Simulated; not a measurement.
# Stretching a chain: linear Mo chain

Runs of a linear Mo chain, by PBE; each point is a run of its own.

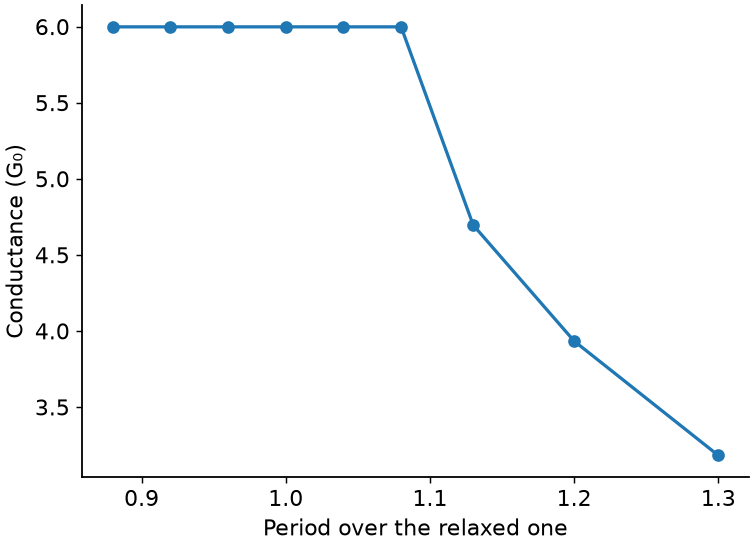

At the relaxed period the conductance is 6.00 G₀; squeezed to 0.88 of it the chain has 6.00 and drawn out to 1.30 it has 3.18. The sizes of the chain's magnetic moments add up to 0.0 μB a cell at 0.88 and 4.2 at 1.3. They change most between 1.08 and 1.13, from 0.0 to 2.6 μB, where the conductance goes from 6.00 to 4.70 G₀; runs started from other moments may change elsewhere. The atoms stay evenly spaced along the axis here, where a real chain might bend, pair up or break. The values count the open channels of a perfect chain, without contacts. Thermal smearing or an odd number of channels over both spins keeps some of them from being whole numbers.

Unless a measurement is named, the values are calculated.

Measured cost of this study's runs, whether or not they are used above (SCF and transmission, PBE, spin-polarised, Mo, 1 atom, cutoff 420 eV), all on 4 threads of Arm Neoverse V1, shared host:

| k-mesh | wall time |
| --- | --- |
| 1×1×42 | 22 s |
| 1×1×40 | 20 s |
| 1×1×38 | 21 s |
| 1×1×37 | 18 s |
| 1×1×35 | 18 s |
| 1×1×34 | 19 s |
| 1×1×33 | 21 s |
| 1×1×31 | 23 s |
| 1×1×28 | 17 s |
